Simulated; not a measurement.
# CH7BO: the cost of one run

Program: an electronic-structure code. Level of theory: RKS B3LYP-D4/def2-SVP. These are calculated values, not measurements.

### 1 The starting structure

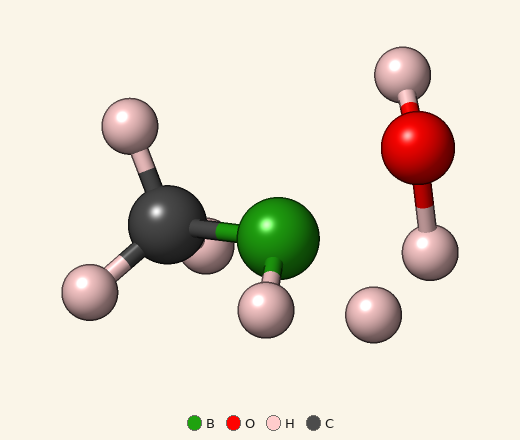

Start, viewed from a free direction; boron green, oxygen red, hydrogen pink, carbon dark grey.

As a file:

```xyz
10

B     0.0000    0.0000    0.0000
O     0.0000    0.0000    1.7600
H    -0.9095   -0.2814    2.0971
H     1.0305    0.0000   -0.5950
C    -1.3856    0.0000   -0.8000
H    -1.9458   -0.9305   -0.5708
H    -1.9898    0.8797   -0.4946
H    -1.1839    0.0508   -1.8903
H     0.0668    1.4124    0.4698
H     0.0544    1.1498    1.3187
```

### 2 Pulling towards end A

Springs on the bonds that form and break draw the guess towards this end; the thresholds are loose.

Contents of input.yaml:

```yaml
crystal:
  periodic: [false, false, false]
  atoms:
    - { symbol: B, position_ang: [0.0, 0.0, 0.0] }
    - { symbol: O, position_ang: [0.0, 0.0, 1.76] }
    - { symbol: H, position_ang: [-0.9095, -0.2814, 2.0971] }
    - { symbol: H, position_ang: [1.0305, 0.0, -0.595] }
    - { symbol: C, position_ang: [-1.3856, 0.0, -0.8] }
    - { symbol: H, position_ang: [-1.9458, -0.9305, -0.5708] }
    - { symbol: H, position_ang: [-1.9898, 0.8797, -0.4946] }
    - { symbol: H, position_ang: [-1.1839, 0.0508, -1.8903] }
    - { symbol: H, position_ang: [0.0668, 1.4124, 0.4698] }
    - { symbol: H, position_ang: [0.0544, 1.1498, 1.3187] }
basis:
  gaussian: { orbitals: def2-SVP }
hamiltonian:
  xc: b3lyp
  dispersion: d4
relax:
  f_tol: 0.15
  max_steps: 25
  restrain:
    - { distance: [0, 8], at: 2.39, k: 30.0 }
    - { distance: [9, 1], at: 2.21, k: 30.0 }
    - { distance: [0, 1], at: 1.41, k: 30.0 }
    - { distance: [9, 8], at: 0.66, k: 30.0 }
```

Launch:

```sh
$ dft run input.yaml --threads 1 --pin off --max-ram 2048MiB --backend cpu --events-out ev --progress --plain --runs-dir out
```

What time and memory should one allow on 1 thread of Intel Xeon 6975P-C (Granite Rapids), shared host?

About 13 s, with a peak of 0.14 GiB.
